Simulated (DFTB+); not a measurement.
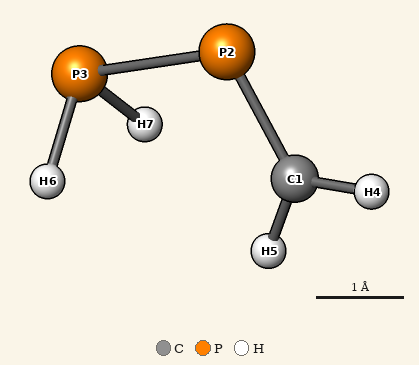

Fig. 1: The structure as given in the input (ball-and-stick view, seen at a tilt; atoms are numbered from 1 in the order of the input). Bond lengths as drawn: C–H 1.08 Å, C–P 1.67 Å, H–P 1.39 Å and P–P 2.21 Å.

**Run report: CH4P2, energy and gradient calculation**

CH4P2, SMILES C=PP, computed with DFTB2, R-SCC (DFTB+ 25.1).

The geometry comes from this level: GFN2-xTB.

### Input file (dftb_in.hsd)
```
# DFTB2 energy and gradient
Geometry = GenFormat {
  <<< "mol.gen"
}

Hamiltonian = DFTB {
  SCC = Yes
  SlaterKosterFiles = Type2FileNames {
    Prefix = "slakos/"
    Separator = ""
    Suffix = ".spl"
    LowerCaseTypeName = Yes
  }
  MaxAngularMomentum = {
    C = "p"
    P = "d"
    H = "s"
  }
  MaxSCCIterations = 100
  Mixer = Anderson {}
}

Analysis = {
  PrintForces = Yes
}

Options = {
  WriteResultsTag = Yes
}

ParserOptions = {
  ParserVersion = 14
}
```

### File mol.gen
```
7 C
C P H
   1  1     -1.001430     -0.028190     -0.756300
   2  2     -0.548030     -1.204790      0.334900
   3  2      1.296360     -0.384260      1.230910
   4  3     -1.891650     -0.178130     -1.344390
   5  3     -0.473090      0.895960     -0.934670
   6  3      0.765060      0.884710      1.452450
   7  3      1.852780      0.014700      0.017100
```

Command:
```bash
dftb+ > output.log
```

### What the program printed
```
|  DFTB+ development version (commit: a23bfb2)

Reading input file 'dftb_in.hsd'
Parser version: 14

--------------------------------------------------------------------------------
Reading SK-files:
./slakos/cc.spl
./slakos/cp.spl
./slakos/ch.spl
./slakos/pp.spl
./slakos/ph.spl
./slakos/hh.spl
Done.

Processed input in HSD format written to 'dftb_pin.hsd'

Starting initialization...
--------------------------------------------------------------------------------
OpenMP threads:              1
Chosen random seed:          10024690
Current stacksize:           unlimited
Mode:                        Static calculation
Self consistent charges:     Yes
SCC-tolerance:                 0.100000E-04
Max. scc iterations:                    100
Shell resolved Hubbard:      No
Spin polarisation:           No
Nr. of up electrons:             9.000000
Nr. of down electrons:           9.000000
Periodic boundaries:         No
Electronic solver:           Relatively robust
Mixer:                       Anderson mixer
Mixing parameter:                  0.050000
Nr. of chrg. vectors to mix:              4
Max. SCC-cycles:                        100
Electronic temperature:              0.100000E-07 H      0.272114E-06 eV
Initial charges:             Set automatically (system chrg:   0.000E+00)
Included shells:             C:  s, p
                             P:  s, p, d
                             H:  s
Extra options:
                             Mulliken analysis
                             Force calculation
Force type                   original

--------------------------------------------------------------------------------

***  Geometry step: 0

 iSCC Total electronic   Diff electronic      SCC error
    1   -0.68546213E+01    0.00000000E+00    0.30112936E+00
    2   -0.68546653E+01   -0.68546213E+01    0.29648029E+00
    3   -0.68559113E+01   -0.44028424E-04    0.15675605E-01
    4   -0.68559157E+01   -0.12460409E-02    0.15437268E-01
    5   -0.68559864E+01   -0.43559909E-05    0.80617459E-02
    6   -0.68559880E+01   -0.70718983E-04    0.74300892E-02
    7   -0.68559943E+01   -0.15988757E-05    0.21461588E-02
    8   -0.68559944E+01   -0.63021653E-05    0.14020055E-02
    9   -0.68559947E+01   -0.10333332E-06    0.80338879E-03
   10   -0.68559947E+01   -0.24371596E-06    0.52785999E-03
   11   -0.68559947E+01   -0.21240846E-07    0.38232677E-03
   12   -0.68559947E+01   -0.74664488E-08    0.10713133E-03
   13   -0.68559947E+01   -0.34681122E-07    0.10027017E-03
   14   -0.68559947E+01   -0.39353054E-09    0.73425851E-04
   15   -0.68559947E+01   -0.11594450E-08    0.50014961E-04
   16   -0.68559947E+01   -0.19494628E-10    0.42807126E-04
   17   -0.68559947E+01    0.26307845E-11    0.30416631E-04
   18   -0.68559947E+01   -0.67642780E-10    0.25701847E-04
   19   -0.68559947E+01    0.31885605E-12    0.85114811E-05

Total Energy:                       -6.7718771753 H         -184.2722 eV
Extrapolated to 0K:                 -6.7718771753 H         -184.2722 eV
Total Mermin free energy:           -6.7718771753 H         -184.2722 eV
Force related energy:               -6.7718771753 H         -184.2722 eV

--------------------------------------------------------------------------------
--------------------------------------------------------------------------------
SCC                                    +       0.01 ( 84.0%)       0.02 ( 92.0%)
--------------------------------------------------------------------------------
Missing                                +       0.00 ( 16.0%)       0.00 (  8.0%)
Total                                  =       0.01 (100.0%)       0.03 (100.0%)
--------------------------------------------------------------------------------
```

### File detailed.out
```
Fermi distribution function

Calculation with static geometry

********************************************************************************
 iSCC Total electronic   Diff electronic      SCC error
   19   -0.68559947E+01    0.31885605E-12    0.85114811E-05
********************************************************************************

 Total charge:    -0.00000000

 Atomic gross charges (e)
 Atom           Charge
    1      -0.20713587
    2       0.02921168
    3      -0.08670875
    4       0.09290274
    5       0.09714132
    6       0.03747345
    7       0.03711542

Nr. of electrons (up):     18.00000000
Atom populations (up)
 Atom       Population
    1       4.20713587
    2       4.97078832
    3       5.08670875
    4       0.90709726
    5       0.90285868
    6       0.96252655
    7       0.96288458

l-shell populations (up)
 Atom Sh.   l       Population
    1   1   0       1.32450542
    1   2   1       2.88263045
    2   1   0       1.71888328
    2   2   1       3.06813845
    2   3   2       0.18376659
    3   1   0       1.67709780
    3   2   1       3.37643631
    3   3   2       0.03317464
    4   1   0       0.90709726
    5   1   0       0.90285868
    6   1   0       0.96252655
    7   1   0       0.96288458

Orbital populations (up)
 Atom Sh.   l   m       Population  Label
    1   1   0   0       1.32450542  s
    1   2   1  -1       0.95276127  p_y
    1   2   1   0       0.96554737  p_z
    1   2   1   1       0.96432180  p_x
    2   1   0   0       1.71888328  s
    2   2   1  -1       1.17440002  p_y
    2   2   1   0       0.92593906  p_z
    2   2   1   1       0.96779937  p_x
    2   3   2  -2       0.02608884  d_xy
    2   3   2  -1       0.00441045  d_yz
    2   3   2   0       0.06811408  d_z2
    2   3   2   1       0.05526106  d_xz
    2   3   2   2       0.02989216  d_x2-y2
    3   1   0   0       1.67709780  s
    3   2   1  -1       1.10671875  p_y
    3   2   1   0       1.18166158  p_z
    3   2   1   1       1.08805599  p_x
    3   3   2  -2       0.01254226  d_xy
    3   3   2  -1       0.00798777  d_yz
    3   3   2   0      -0.00232371  d_z2
    3   3   2   1       0.00315982  d_xz
    3   3   2   2       0.01180851  d_x2-y2
    4   1   0   0       0.90709726  s
    5   1   0   0       0.90285868  s
    6   1   0   0       0.96252655  s
    7   1   0   0       0.96288458  s

Fermi level:                        -0.1865332862 H           -5.0758 eV
Band energy:                        -6.7184467918 H         -182.8182 eV
TS:                                  0.0000000000 H            0.0000 eV
Band free energy (E-TS):            -6.7184467918 H         -182.8182 eV
Extrapolated E(0K):                 -6.7184467918 H         -182.8182 eV
Input / Output electrons (q):     18.0000000000     18.0000000000

Energy H0:                          -6.8579129965 H         -186.6133 eV
Energy SCC:                          0.0019182608 H            0.0522 eV
Total Electronic energy:            -6.8559947357 H         -186.5611 eV
Repulsive energy:                    0.0841175605 H            2.2890 eV
Total energy:                       -6.7718771753 H         -184.2722 eV
Extrapolated to 0:                  -6.7718771753 H         -184.2722 eV
Total Mermin free energy:           -6.7718771753 H         -184.2722 eV
Force related energy:               -6.7718771753 H         -184.2722 eV

Non-constrained calculation

SCC converged

Total Forces
    1     -0.002512581682     -0.009447570435      0.004038141075
    2     -0.002434196407     -0.005198430523      0.001400834858
    3      0.004620810028     -0.011036837420      0.010143236735
    4     -0.009034450866      0.001973396931     -0.008199474572
    5      0.003384337126      0.009381720423     -0.003358370263
    6     -0.004662185909      0.013308276176      0.008104182253
    7      0.010638267709      0.001019444848     -0.012128550085

Maximal derivative component:        0.133083E-01 au

Dipole moment:   -0.08549588    0.20437127   -0.19071196 au
Dipole moment:   -0.21730887    0.51946001   -0.48474150 Debye
```

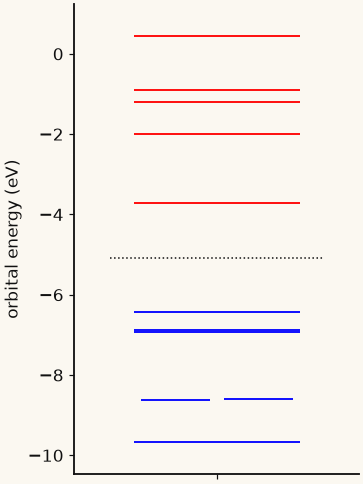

Fig. 2: Orbital energies near the frontier; the dotted line parts filled from empty levels, and levels within 0.02 eV of each other stand side by side. Highest filled −6.43 eV, lowest empty −3.72 eV, 2.71 eV apart.

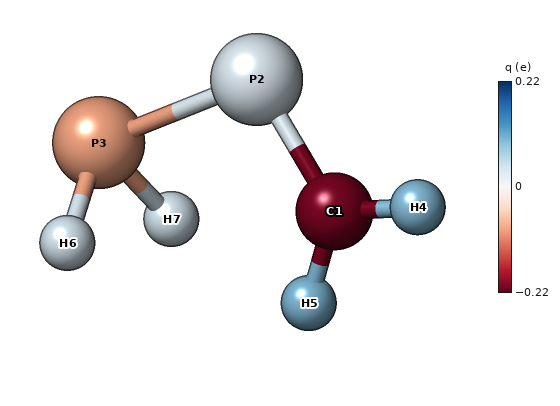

Fig. 3: Mulliken charges, as the colour of each atom (ball-and-stick view, seen at a tilt; atoms are numbered from 1 in the order of the input). By element: C −0.21, P −0.09 to +0.03 and H +0.04 to +0.10 e.

### Key numbers

| quantity | value |
| --- | --- |
| outcome | converged |
| total energy | −6.771877 hartree |
| basis functions | 26 |
| largest force | 0.836 eV/Å |
| HOMO | −6.43 eV |
| LUMO | −3.72 eV |
| dipole moment | 0.74 D |
| hardware | 1 thread of Intel Xeon @ 2.70GHz, 189 GiB of memory available, shared host |
| peak memory | 0.069 GiB |

### Notes

Settings chosen away from the usual ones: mixer.

Cost: the DFTB+ run behind this (7 atoms in its input) needed 0.08 s (wall time) on one thread of Intel Xeon at 2.7 GHz. The machine was shared with other jobs, which can slow a run.
